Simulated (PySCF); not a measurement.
# Frequency calculation of C3H7FO

The run: frequency calculation of C3H7FO, SMILES OCCCF. Method and program: PBE0/pcSseg-1 (PySCF 2.14.0).

The run did not end well. The input sets isotopic masses.

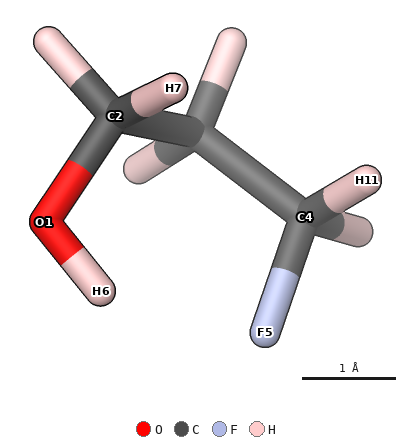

Fig. 1: The input geometry (stick view, seen at a tilt; atoms are numbered from 1 in the order of the input). Bond lengths as drawn: C–C 1.51 to 1.52 Å, C–F 1.40 Å, C–H 1.10 to 1.11 Å, C–O 1.41 Å and H–O 0.97 Å.

**Input file**
```
{"job": {"xc": "PBE0", "basis": "pcSseg-1", "grid": 2, "temperatures": [700, 1000], "delta": 0.8, "conv": 1e-11, "kind": "vib", "mass_numbers": [16, 12, 12, 12, 19, 1, 1, 2, 1, 1, 1, 1]}, "charge": 0, "multiplicity": 1}
O     -1.709031    -0.458786    -0.713168
C     -1.141892     0.396371     0.248125
C      0.335263     0.674112     0.003899
C      1.229967    -0.500656     0.309934
F      0.841408    -1.614072    -0.442904
H     -1.140054    -1.237557    -0.774603
H     -1.278547     0.000169     1.271316
H     -1.706517     1.333505     0.194192
H      0.469676     0.982392    -1.040927
H      0.665376     1.513281     0.632878
H      1.161068    -0.795457     1.365100
H      2.278078    -0.296047     0.063792
```

The first line tells a small driver script what to run in PySCF; the rest is the geometry in Å.

Machine: 1 CPU thread, shared host.

Launched with:
```bash
OMP_NUM_THREADS=1 python <driver script> task.json out
```

**What the run reported**

| quantity | value |
| --- | --- |
| outcome | stopped at the time limit |
| wall time | 73 s |
| peak memory | 0.56 GiB |

**What went wrong**

The run was cut off by its time limit, so the output is incomplete.

Hardware: one thread of AMD EPYC 7R13. The machine was shared with other jobs.
